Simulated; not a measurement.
# SnCl2 monolayer (1T): phonons and vibrational spectra

Aim: the phonons of SnCl2 monolayer (1T) at a cell relaxed beforehand at this level. After the zone centre comes a 3×3×1 q mesh on a 9×9×1 k mesh.

Calculated with an electronic-structure code; DFT PBE, scalar-relativistic, plane waves, PAW.

### Step 1. Set-up

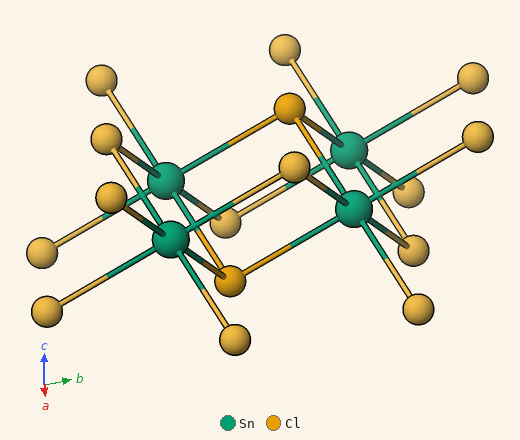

Start, viewed from a free direction; tin teal, chlorine orange. Some periodic images of atoms are drawn too.

The cell holds 3 atoms: 1 Sn and 2 Cl. Its edges and angles: a = 4.297 Å, b = 4.297 Å, c = 29.200 Å, α = 90.0°, β = 90.0°, γ = 120.0°. Vacuum lies along c.

### Step 2. Zone-centre response

The cell comes from relaxations at this level that are not shown. The zone centre comes first: it holds the modes that light can see, as far as symmetry allows. The response to a homogeneous field gives the Born charges and the dielectric tensor, and its change with displacement the Raman tensors.

File input.yaml:

```yaml
crystal:
  lattice:
    - [4.2967131704, 0.0, 0.0]
    - [-2.1483565852, 3.7210627583, 0.0]
    - [0.0, 0.0, 29.2]
  atoms:
    - { symbol: Sn, position: [0.0, 0.0, 0.3424657534] }
    - { symbol: Cl, position: [0.3333333333, 0.6666666667, 0.3934003927] }
    - { symbol: Cl, position: [0.6666666667, 0.3333333333, 0.2915311141] }
  periodic: [true, true, false]
kpoints:
  mp_grid: { grid: [9, 9, 1] }
hamiltonian:
  xc: pbe
scf:
  occupations: { method: fixed }
output:
  eigenvalues: true
phonons:
  method: dfpt
  dielectric: true
  raman: true
```

Command:

```console
dft run input.yaml --threads 8 --pin off --max-ram 14336MiB --backend cpu --events-out ev --progress --plain --runs-dir out
```

Numbers of over 12 decimals in the logs are rounded to 6 here.

Log:

```text
Warning: phonons.dielectric: true without phonons.rigid_motions: the static dielectric tensor ε⁰ will be withheld (ε∞, Z* and the rows of modes are given); for a crystal or a slab, whose only rigid motions are the translations, set phonons.rigid_motions: translations
Warning: crystal.symmetry: narrowed to the stabiliser of the run's FFT grids — unitary ops 12 → 6. A phonons.method: dfpt run fills in the rows of the dynamical matrix that it does not solve by its symmetry operations, which is exact only for operations that map its FFT grids onto themselves: filled in by any other, the frequencies could depend on the order in which like atoms are typed, or, by more than the grids' own error, on where the crystal sits among the grids' points. Excluded: 6 operations. The run can therefore solve more perturbations, solve them on more k-points, or both, and cost more. [rest of the remark cut]
Engine: dft, aarch64-unknown-linux-gnu
Pseudopotentials: kind: paw
Pseudopotential: Sn, paw, valence charge 14, recommended cutoff 420 eV (normal), Sn.paw
Pseudopotential: Cl, paw, valence charge 7, recommended cutoff 420 eV (normal), Cl.paw
Functional definition: PBE
  parameter kappa = 0.804
  parameter beta = 0.066725
  exchange = pbe_x(kappa = kappa, mu = beta*pi^2/3)
  correlation = pbe_c(beta = beta)
Crystal: 3 atoms, lattice volume = 466.860 Å³
Basis set: ecut = 420 eV, 9067 PW (Γ), exchange–correlation on 60×60×400 points (8 copies of the dense FFT grid, shifted against one another)
Bands: 18, of which v1, the nominal top of the filled ones, is band 14 counted from 1 (13 counted from 0)
Symmetry: 12 space group operations
k-points: 25 of 81 (irreducible under 2 space group operations, time reversal used)
Non-local potential: Sn, projectors of the file, l = 0: 2, l = 1: 2, l = 2: 2, l = 3: 2
Non-local potential: Cl, projectors of the file, l = 0: 2, l = 1: 2, l = 2: 2
PAW form: soft (Blöchl's): semilocal exchange-correlation on the pseudo side does not see the compensation charge
PAW one-centre angular grid: Sn, 590 points (default); XC on 64 Gauss nodes
PAW one-centre angular grid: Cl, 110 points (default); XC on 64 Gauss nodes
Initial density: superposition of atomic densities (neutral atoms: chi_scale 0, normalization atom), corrected by the library's trained network
Initial wavefunctions: pseudopotential atomic-orbital guess
Functional: x = pbe(κ = 0.804, μ = 0.219515), c = pbe(β = 0.066725)
SCF iter   1: F=—  HF=-8186.150343 eV  |F-HF|=—  |Δ(HF+E_count)|=         —  Δρ=3.55e-4  dr2=2.03e-3  ethr=1.77e-3  ⟨swp⟩=6.1  Hψ=2278  notcnv=0  defer=42
preconditioner: auto → Resta (q_TF=auto, 1.707 Å⁻¹)  ε∞=1.5  [insulator: Δε(μ)=2.379 eV  Ē_g=10.042 eV  n_scr=32 (ndim 8)  ℏωp=7.3 eV  f_vac=0.779  ε∞_Penn≈1.5  vacuum switching on, ρ_ref=7.3e-3 e/Å³]
SCF iter   2: F=—  HF=-8186.149587 eV  |F-HF|=—  |Δ(HF+E_count)|=   7.56e-4  Δρ=2.37e-4  dr2=3.12e-4  ethr=7.25e-6  ⟨swp⟩=3.5  Hψ=1329  notcnv=0  defer=48
SCF iter   3: F=—  HF=-8186.149711 eV  |F-HF|=—  |Δ(HF+E_count)|=   1.23e-4  Δρ=7.07e-5  dr2=3.97e-5  ethr=1.12e-6  ⟨swp⟩=3.0  Hψ=916  notcnv=0  defer=49
SCF iter   4: F=—  HF=-8186.149742 eV  |F-HF|=—  |Δ(HF+E_count)|=   3.18e-5  Δρ=2.32e-5  dr2=3.95e-6  ethr=1.42e-7  ⟨swp⟩=3.3  Hψ=916  notcnv=0  defer=48
SCF iter   5: F=—  HF=-8186.149746 eV  |F-HF|=—  |Δ(HF+E_count)|=   3.84e-6  Δρ=9.57e-6  dr2=3.36e-7  ethr=1.41e-8  ⟨swp⟩=2.3  Hψ=686  notcnv=0  defer=48
SCF iter   6: F=—  HF=-8186.149573 eV  |F-HF|=—  |Δ(HF+E_count)|=   1.74e-4  Δρ=2.44e-6  dr2=2.51e-8  ethr=1.20e-9  ⟨swp⟩=2.8  Hψ=938  notcnv=0  defer=47
SCF iter   7: F=—  HF=-8186.149573 eV  |F-HF|=—  |Δ(HF+E_count)|=   1.51e-8  Δρ=4.57e-7  dr2=7.38e-10  ethr=8.96e-11  ⟨swp⟩=2.4  Hψ=698  notcnv=0  defer=47
SCF iter   8: F=-8186.149573 eV  HF=-8186.149573 eV  |F-HF|=2.73e-11  |Δ(HF+E_count)|=   1.83e-9  Δρ=1.20e-7  dr2=6.13e-11  ethr=1.00e-12  ⟨swp⟩=24.9  Hψ=4865  notcnv=0
SCF 1 converged in 8 iterations: F = -8186.149573 eV  dr2 = 6.13e-11
  greatest PAW one-centre occupation: 0.993 electrons in one spin orbital (limit 2), on the Sn atom at site 0 (counted from 0), in its partial waves of l = 2
NSCF: frozen V_eff on 2 k-points
DFPT response loops at Γ: preconditioner auto → none (the input reference at scf.mixing.eps_inf says where Resta's filter doesn't serve); β = 0.50; Broyden in place of MSR1
── the response to a field inside a basis, on 10×10×1 k-points: an SCF that follows is theirs, and a resumed run solves both again ──
Bands: 15, of which v1, the nominal top of the filled ones, is band 14 counted from 1 (13 counted from 0)
k-points: 30 of 100 (irreducible under 2 space group operations, time reversal used)
Initial density: handed on by an earlier stage of this run
Initial wavefunctions: pseudopotential atomic-orbital guess (no wavefunctions were taken with the density)
Eigensolver: Dense (30 Hₖ)
SCF iter   1: F=—  HF=-8186.146038 eV  |F-HF|=—  |Δ(HF+E_count)|=         —  Δρ=3.82e-5  dr2=1.37e-6  ethr=1.00e-1
preconditioner: auto → Resta (q_TF=auto, 1.707 Å⁻¹)  ε∞=1.7  [insulator: Δε(μ)=2.441 eV  Ē_g=8.516 eV  n_scr=32 (ndim 8)  ℏωp=7.3 eV  f_vac=0.782  ε∞_Penn≈1.7  vacuum switching on, ρ_ref=5.3e-3 e/Å³]
SCF iter   2: F=—  HF=-8186.146040 eV  |F-HF|=—  |Δ(HF+E_count)|=   1.63e-6  Δρ=1.91e-5  dr2=3.65e-7  ethr=4.90e-9
SCF iter   3: F=—  HF=-8186.146040 eV  |F-HF|=—  |Δ(HF+E_count)|=   6.57e-7  Δρ=2.85e-6  dr2=5.16e-8  ethr=1.30e-9
SCF iter   4: F=—  HF=-8186.146040 eV  |F-HF|=—  |Δ(HF+E_count)|=   9.82e-9  Δρ=4.00e-7  dr2=5.88e-10  ethr=1.84e-10
SCF iter   5: F=-8186.146040 eV  HF=-8186.146040 eV  |F-HF|=2.73e-11  |Δ(HF+E_count)|=  3.83e-10  Δρ=9.89e-8  dr2=3.42e-11  ethr=2.10e-12
SCF 1 converged in 5 iterations: F = -8186.146040 eV  dr2 = 3.42e-11
DFPT response loops at Γ: mixed as the last ones told, above
DFPT response loops at Γ: mixed as the last ones told, above
DFPT response loops at Γ: mixed as the last ones told, above
SCF converged after 8 iterations
Free energy (F): -8186.149573 eV
Harris-Foulkes:  -8186.149573 eV  (|F-HF|=2.73e-11)
Internal energy: -8186.149573 eV  (E = F + TS)
E sigma→0 (E₀):  -8186.149573 eV
Fermi energy:    -6.780966 eV
--- Per-component energies (eV) ---
  E_band       = -486.959314
  E_kinetic    = 504.383178
  E_local      = -28003.954187  (includes V_loc(G=0)·N_el)
  E_nonlocal   = 23.552682
  E_hartree    = 13833.705908
  E_xc         = -597.132551
  E_vxc        = -339.595091  (∫ρ·V_xc dr)
  E_paw        = -5448.549217  (= ΣΔE_a)
  E_vpaw       = -338.757784  (= ΣTr[D̂ρ^β])
  E_aug_tail   = 0.000182  (compensation charges beyond the density's cutoff)
  E_ewald      = 11501.844431
  E_smearing   = -0.000000  (= −TS)
  E_closure    = 0.000000  (closes the sum)
  Σ components = -8186.149573   (vs F -8186.149573, Δ=0.00e0)
--- Band table (eV; the first three rows and the last of 25) ---
  k-point 0: bands = [... 10 lower, -8.7161, -8.7161, -8.4429, -7.5672, -4.4053, -2.7212, -2.7212, -0.5108]
  k-point 1: bands = [... 10 lower, -8.7877, -8.6279, -8.4350, -7.3679, -4.1355, -2.8525, -2.6112, -0.3187]
  k-point 2: bands = [... 10 lower, -8.9765, -8.5848, -8.4376, -7.1192, -3.7019, -2.7835, -2.3562, 0.0205]
  k-point 24: bands = [... 10 lower, -9.1807, -8.6852, -8.4117, -6.9090, -2.8655, -2.6809, -1.9773, 0.7707]
--- Phonons (Γ-DFPT): 6 representative perturbations + reference, on 25 of 81 k-points (Σ response iterations 30) ---
  ASR residual: 4.349e-4 → 0.000e0 eV/Å²; symmetrization residual: 2.080e-5 eV/Å²
  The last average, over the group as it would stand without the narrowing to the FFT grids, took up to 7.723e-6 eV/Å² of the zone centre's force constants
  ASR residual per site (eV/Å²): 4.35e-4 4.19e-5 2.87e-5
  Γ frequencies (cm⁻¹): 0.00 0.00 0.00 35.22 35.22 137.49 137.49 164.67 194.90
  ε∞ (high-frequency dielectric tensor):
        1.734835     0.000000     0.000000
        0.000000     1.734835     0.000000
        0.000000    -0.000000     1.138664
  α∞ (the layer's polarisability for a field applied outside it; Å, Gaussian; ε∞ is over the cell's 29.200 Å):
        1.707508     0.000000     0.000000
        0.000000     1.707508     0.000000
        0.000000    -0.000000     0.322208
  ε⁰ (static dielectric tensor): not given — the deck does not say what the cell's rigid motions are, and on a molecule in a box or a wire the rigid rotations would enter the sum over the modes at Γ. For a crystal or a slab, whose only rigid motions are the translations, set phonons.rigid_motions: translations.
  Born effective charges Z* (e; rows j = field, columns β = displacement):
    site 0:
         4.15499    0.00000    0.00000
         0.00000    4.15499   -0.00000
         0.00000    0.00000    0.52319
    site 1:
        -2.07750    0.00000    0.00000
         0.00000   -2.07750    0.00000
         0.00000    0.00000   -0.26160
    site 2:
        -2.07750    0.00000    0.00000
         0.00000   -2.07750    0.00000
         0.00000    0.00000   -0.26160
  Z* charge neutrality: 1.620e-5 e pre-enforcement
  k-mesh period / interband length: 38.7 Å / 1.50 Å = 25.79 at k = (0.0000, 0.0000, 0.0000), direct gap 3.162 eV — 14 or more, which is no proof of convergence; an axis of the mesh has one division: compare the results on two meshes, or along an axis of vacuum in a longer cell
  Raman tensors (in the event stream and the table raman_tensors.tsv): an entry may err by 1.6e-2 Å², one of the second-order susceptibility by 1.8e-20 pm/V (basis, points and sum rule); their sum over the sites missed zero by 8.882e-16 Å² ahead of its enforcement
  optical modes at Γ without the LO–TO term, one row a degenerate level:
      ω (cm⁻¹)  modes    IR ((D/Å)²/amu)  static Raman (Å⁴/amu)  depolarisation
         35.22      2            17.9457                 0.0000               —
        137.49      2             0.0000                22.8254           0.750
        164.67      1             0.0000                 5.5893           0.012
        194.90      1             0.1423                 0.0000               —
```

Run time: 2.2 min. Hardware: 8 threads of Arm Neoverse V2, shared host; peak memory 3.2 GiB; 16 min of CPU time.

The column dr2 measures how far the density is from self-consistency, as an energy; F and HF (Harris–Foulkes) agree once it is small.

Numbers from this step:

| Quantity | Value |
| --- | --- |
| gap on the k-mesh | 2.376 eV |
| sum-rule residual before enforcement | 4.35e-4 eV/Å² |
| miss of the charge sum rule | 1.62e-5 e |
| point group | -3m |
| area per atom | 5.329 Å² |
| highest optical mode at the zone centre (no LO-TO term) | 194.9 cm⁻¹ |
| lowest optical zone-centre mode | 35.22 cm⁻¹ |
| largest Born charge (third of the trace) | 2.944 e |

Without the LO-TO term. Patterns of degenerate modes are one choice out of their space. The modes at Γ (shares of kinetic energy by element, %):

```csv
mode,frequency (cm⁻¹),symmetry,Sn %,Cl %
1,0.0,acoustic,63,37
2,0.0,acoustic,63,37
3,0.0,acoustic,63,37
4,35.2,Eu,37,63
5,35.2,Eu,37,63
6,137.5,Eg,0,100
7,137.5,Eg,0,100
8,164.7,A1g,0,100
9,194.9,A2u,37,63
```

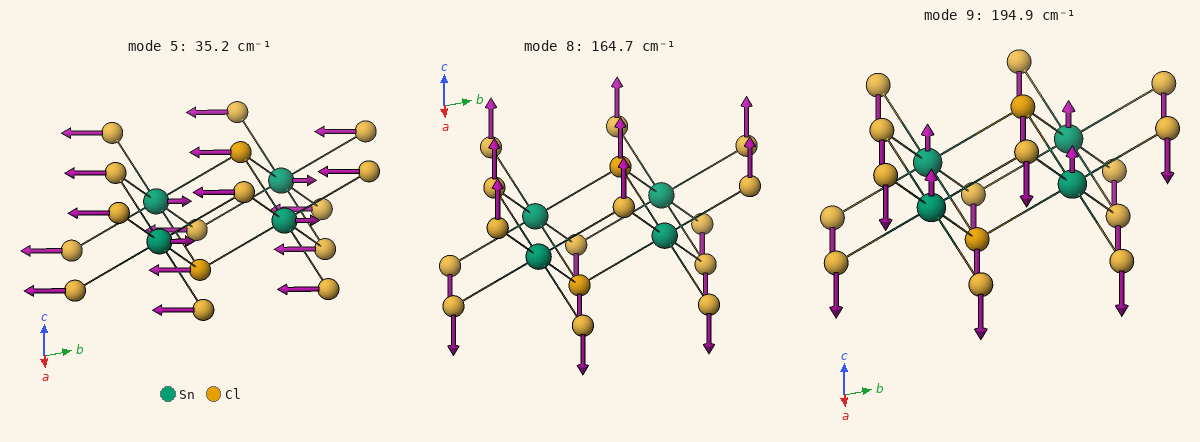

Displacement patterns of modes 5, 8 and 9 at Γ; arrows are exaggerated. Some periodic images of atoms are drawn too.

High-frequency dielectric tensor, averaged over the cell of height 29.2 Å or as lengthened by the program, vacuum included. Tensor:

```csv
,x,y,z
x,1.735,0,0
y,0,1.735,0
z,0,0,1.139
```

Born charge (rows field, columns displacement) (e), principal values of the symmetric part by kind of site:

```
atom  atoms with these values    low  middle   high   mean
 Sn1                        1   0.52    4.16   4.16   2.94
 Cl2                        2  -2.08   -2.08  -0.26  -1.47
```

In full for Sn1:

```
4.16 0.00 0.00
0.00 4.16 0.00
0.00 0.00 0.52
```

Transverse modes. Lines of the infrared spectrum (strongest = 100):

```csv
position (cm⁻¹),label,relative intensity
35,Eu,100
138,Eg,0.0
165,A1g,0.0
195,A2u,0.8
```

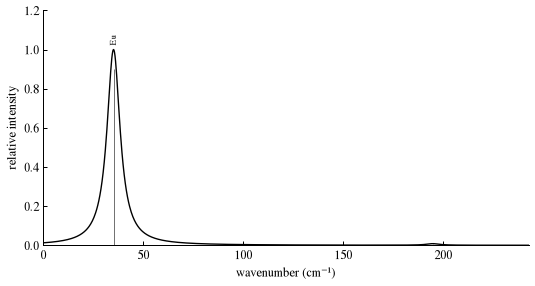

The infrared spectrum, broadened with Lorentzians of width 8 cm⁻¹; bars mark the lines.

Activity x (w_L - w)^4 (n + 1)/w, 532 nm, 300 K. Lines of the Raman spectrum (strongest = 100):

| position (cm⁻¹) | label | relative intensity |
| --- | --- | --- |
| 35 | Eu | 0.0 |
| 138 | Eg | 100 |
| 165 | A1g | 18 |
| 195 | A2u | 0.0 |

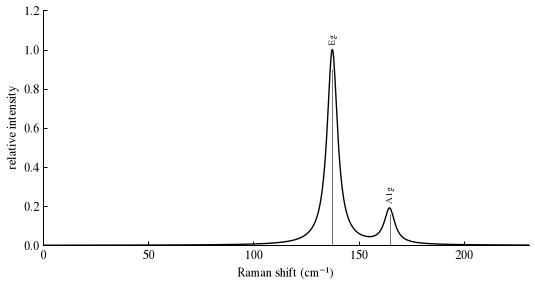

The Raman spectrum, broadened with Lorentzians of width 6 cm⁻¹; bars mark the lines.

Before it was imposed, the acoustic sum rule was missed by 4.3e-4 eV/Å² and the charge sum rule by 1.6e-5 e. Small misses are needed for a sound result but don't prove that mesh and cutoff are converged. The lowest optical mode is real, 35.2 cm⁻¹.

[end of part 1 of 2]

[Logs are printed without paths, hosts, clocks, repeated set-up lines and the standing remarks that a program may print on its own settings, such as how far it seeks lower states.]

[Hosts, paths, dates, database ids (printed as entryN), source tags and the programs' standing remarks are cut or masked in the printed files.]
